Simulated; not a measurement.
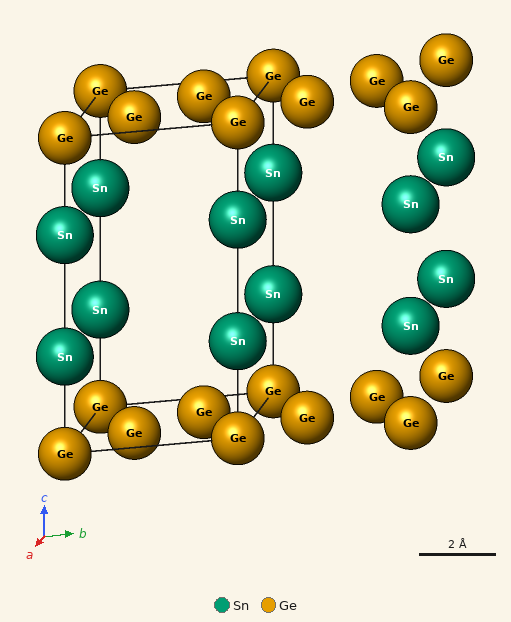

Figure 1. The structure (spheres-only view of the cell of the calculation, repeated 1 × 2 × 1, seen slightly off an axis).

# Single-point calculation, with input and output: Sn₂Ge₃

Sn₂Ge₃ (P6/mmm, 5 atoms in the cell), computed with DFT, PBE, plane waves, PAW, no spin polarisation.

The structure was made by a generator, so it may or may not be a known phase.

## Input file
```yaml
crystal:
  lattice:
    - [4.8248496196, 0.0, 0.0]
    - [-2.4124248098, 4.1784423401, 0.0]
    - [0.0, 0.0, 8.6469243604]
  atoms:
    - { symbol: Sn, position: [0.0, 0.0, 0.6923369739] }
    - { symbol: Sn, position: [0.0, 0.0, 0.3076630261] }
    - { symbol: Ge, position: [0.3333333333, 0.6666666667, 0.0] }
    - { symbol: Ge, position: [0.6666666667, 0.3333333333, 0.0] }
    - { symbol: Ge, position: [0.0, 0.0, 0.0] }
basis:
  ecutwfc: 420
  ecutrho_ratio: 4
kpoints:
  mp_grid: { grid: [10, 10, 3] }
hamiltonian:
  xc: pbe
scf:
  occupations: { method: gaussian, width: 0.1 }
output:
  forces: true
  eigenvalues: true
  stress: true
```

Hardware: 1 thread of Arm Neoverse V1, 24 GiB of memory available, shared host.

Run as:
```bash
dft run input.yaml --threads 1 --pin off --max-ram 2560MiB --backend cpu --events-out ev --progress --plain --runs-dir out
```

## The program's output
```
Engine: dft, aarch64-unknown-linux-gnu
Pseudopotentials: kind: paw
Pseudopotential: Sn, paw, valence charge 14, recommended cutoff 420 eV (normal), Sn.paw
Pseudopotential: Ge, paw, valence charge 14, recommended cutoff 420 eV (normal), Ge.paw
Functional definition: PBE
  parameter kappa = 0.804
  parameter beta = 0.06672455060314922
  exchange = pbe_x(kappa = kappa, mu = beta*pi^2/3)
  correlation = pbe_c(beta = beta)
Crystal: 5 atoms, lattice volume = 174.325 Å³
Basis set: ecut = 420 eV, 3353 PW (Γ), exchange–correlation on 72×72×120 points (8 copies of the dense FFT grid, shifted against one another)
Bands: 42, of which v1, the nominal top of the filled ones, is band 35 counted from 1 (34 counted from 0)
Symmetry: 24 space group operations
Space group: P6/mmm (ITA 191), of the structure as read, at distance tolerance 5.6e-5 Å
k-points: 28 of 300
Non-local potential: Sn, projectors of the file, l = 0: 2, l = 1: 2, l = 2: 2, l = 3: 2
Non-local potential: Ge, projectors of the file, l = 0: 2, l = 1: 2, l = 2: 3, l = 3: 1
PAW form: soft (Blöchl's): semilocal exchange-correlation on the pseudo side does not see the compensation charge
PAW one-centre angular grid: Sn, 590 points (default); XC on 64 Gauss nodes
PAW one-centre angular grid: Ge, 590 points (default); XC on 64 Gauss nodes
Initial density: superposition of atomic densities (neutral atoms: chi_scale 0, normalization atom), corrected by the library's trained network
Initial wavefunctions: pseudopotential atomic-orbital guess
Functional: x = pbe(κ = 0.804, μ = 0.2195149727645171), c = pbe(β = 0.06672455060314922)
SCF iter   1: F=—  HF=-24929.832450 eV  |F-HF|=—  |Δ(HF+E_count)|=         —  Δρ=2.13e-3  dr2=2.93e-2  ethr=1.77e-3  ⟨swp⟩=8.0  Hψ=4589  notcnv=0
preconditioner: auto → LDOS  [metal: Δε(μ)=0.118 eV  Ē_g=20.021 eV  σ=0.100 eV  W_gap=0.49  n_scr=36 (ndim 8)  ℏωp=23.5 eV  f_vac=0.142  D(μ)=3.47/eV (n_scr^D=22)  β→1.0]
SCF iter   2: F=—  HF=-24929.828459 eV  |F-HF|=—  |Δ(HF+E_count)|=   3.99e-3  Δρ=1.06e-3  dr2=1.60e-3  ethr=4.19e-5  ⟨swp⟩=2.1  Hψ=2182  notcnv=0  defer=1
SCF iter   3: F=—  HF=-24929.827967 eV  |F-HF|=—  |Δ(HF+E_count)|=   4.92e-4  Δρ=5.99e-4  dr2=7.91e-4  ethr=2.28e-6  ⟨swp⟩=2.0  Hψ=2127  notcnv=0  defer=1
SCF iter   4: F=—  HF=-24929.827490 eV  |F-HF|=—  |Δ(HF+E_count)|=   4.77e-4  Δρ=2.51e-4  dr2=1.42e-4  ethr=1.13e-6  ⟨swp⟩=2.0  Hψ=1971  notcnv=0  defer=1
SCF iter   5: F=—  HF=-24929.827409 eV  |F-HF|=—  |Δ(HF+E_count)|=   8.05e-5  Δρ=6.42e-5  dr2=8.98e-6  ethr=2.03e-7  ⟨swp⟩=2.0  Hψ=2121  notcnv=0  defer=1
SCF iter   6: F=—  HF=-24929.827435 eV  |F-HF|=—  |Δ(HF+E_count)|=   2.58e-5  Δρ=1.09e-5  dr2=1.80e-7  ethr=1.28e-8  ⟨swp⟩=2.0  Hψ=2124  notcnv=0  defer=1
SCF iter   7: F=-24929.827435 eV  HF=-24929.827435 eV  |F-HF|=4.41e-9  |Δ(HF+E_count)|=   8.46e-8  Δρ=2.22e-6  dr2=6.94e-9  ethr=1.43e-10  ⟨swp⟩=9.8  Hψ=5430  notcnv=0
SCF 1 converged in 7 iterations: F = -24929.827435 eV  dr2 = 6.94e-9
  greatest PAW one-centre occupation: 0.998 electrons in one spin orbital (limit 2), on the Ge atom at site 3 (counted from 0), in its partial waves of l = 2
SCF converged after 7 iterations
Free energy (F): -24929.827435 eV
Harris-Foulkes:  -24929.827435 eV  (|F-HF|=4.41e-9)
Internal energy: -24929.809820 eV  (E = F + TS)
E sigma→0 (E₀):  -24929.818627 eV
Entropy (-TS):   -0.017615 eV (-3.523 meV/atom)
Fermi energy:    5.569811 eV
--- Per-component energies (eV) ---
  E_band       = -881.453706
  E_kinetic    = 697.765634
  E_local      = -13235.471798  (includes V_loc(G=0)·N_el)
  E_nonlocal   = 1180.363525
  E_hartree    = 6239.163899
  E_xc         = -989.042783
  E_vxc        = -380.957888  (∫ρ·V_xc dr)
  E_paw        = -14316.382708  (= ΣΔE_a)
  E_vpaw       = -1621.488846  (= ΣTr[D̂ρ^β])
  E_aug_tail   = 0.000947  (compensation charges beyond the density's cutoff)
  E_ewald      = -4506.206537
  E_smearing   = -0.017615  (= −TS)
  E_closure    = -0.000000  (closes the sum)
  Σ components = -24929.827435   (vs F -24929.827435, Δ=0.00e0)
--- Forces (eV/Å), atoms counted from 1 ---
  atom   1  Sn     0.00000000     0.00000000     0.12183010
  atom   2  Sn     0.00000000     0.00000000    -0.12183010
  atom   3  Ge     0.00000000     0.00000000     0.00000000
  atom   4  Ge    -0.00000000     0.00000000     0.00000000
  atom   5  Ge     0.00000000    -0.00000000     0.00000000
  max |Σ_I F_I| component: 2.31e-18 eV/Å
--- Stress (GPa, compression-positive) ---
       -0.279275       0.000000       0.000000
        0.000000      -0.279275       0.000000
        0.000000       0.000000       0.214663
  P = ⅓ Tr σ = -0.1146 GPa (-1.146 kbar)
--- Band table (eV; the first three rows and the last of 28) ---
  k-point 0: bands = ["-19.2281", "-19.1874", "-19.1874", "-19.1789", "-19.1789", "-19.1467", "-19.1467", "-19.1376", "-19.1325", "-19.1325", "-19.0823", "-19.0823", "-19.0341", "-19.0173", "-19.0173", "-16.1860", "-16.1637", "-16.1637", "-16.1612", "-16.1612", "-16.1450", "-16.1450", "-16.1179", "-16.1179", "-16.1169", "-6.5923", "-1.8022", "-1.7206", "0.4855", "0.9179", "2.9915", "2.9915", "3.3642", "3.3642", "3.7743", "5.8119", "6.4649", "7.2176", "7.2176", "7.2386", "7.2386", "8.3912"]
  k-point 1: bands = ["-19.2281", "-19.1874", "-19.1874", "-19.1789", "-19.1789", "-19.1467", "-19.1467", "-19.1376", "-19.1325", "-19.1325", "-19.0823", "-19.0823", "-19.0339", "-19.0173", "-19.0173", "-16.1933", "-16.1637", "-16.1637", "-16.1613", "-16.1613", "-16.1433", "-16.1433", "-16.1197", "-16.1197", "-16.1098", "-6.5883", "-2.3303", "-1.0519", "0.8555", "0.9179", "2.4245", "3.0054", "3.0054", "3.3645", "3.3645", "5.9040", "6.6056", "6.6056", "8.0340", "8.0340", "8.2001", "8.3811"]
  k-point 2: bands = ["-19.2258", "-19.1893", "-19.1855", "-19.1801", "-19.1790", "-19.1496", "-19.1459", "-19.1455", "-19.1409", "-19.1374", "-19.0716", "-19.0712", "-19.0320", "-19.0180", "-19.0172", "-16.1859", "-16.1637", "-16.1635", "-16.1612", "-16.1610", "-16.1451", "-16.1450", "-16.1180", "-16.1180", "-16.1168", "-6.5093", "-1.7568", "-1.7382", "0.1197", "0.5114", "2.3544", "2.9563", "3.8002", "4.1604", "4.5185", "5.8747", "5.9826", "6.8079", "7.1509", "7.1534", "7.5545", "8.1564"]
  k-point 27: bands = ["-19.2419", "-19.2408", "-19.2347", "-19.1847", "-19.1680", "-19.1603", "-19.1395", "-19.1353", "-19.1336", "-19.0860", "-19.0443", "-19.0419", "-19.0316", "-19.0202", "-19.0187", "-16.1920", "-16.1626", "-16.1619", "-16.1602", "-16.1595", "-16.1442", "-16.1440", "-16.1204", "-16.1203", "-16.1082", "-4.5114", "-3.5182", "-3.1317", "-1.7396", "0.3011", "3.2320", "3.5827", "4.0447", "4.5608", "4.6420", "5.5398", "6.1251", "6.4190", "7.1522", "7.3937", "8.8536", "11.3374"]
```

## Summary

```tsv
quantity	value
outcome	converged
space group (tolerance 0.01 Å)	P6/mmm (191)
electrons treated	70
free energy	−24929.8274 eV
Fermi energy	5.570 eV
gap on the k-point mesh	none (metallic)
pressure	−0.11 GPa
largest force (length of the vector)	0.122 eV/Å
wall time	12 s
peak memory	0.47 GiB
```

## Remarks

Settings chosen away from the usual ones: basis.ecutrho_ratio set to 4; kpoints.mp_grid.grid set to [10, 10, 3] (from [12, 12, 4]). These settings are looser than, or depart from, a standard set-up, so the numbers are not reference values for this system.
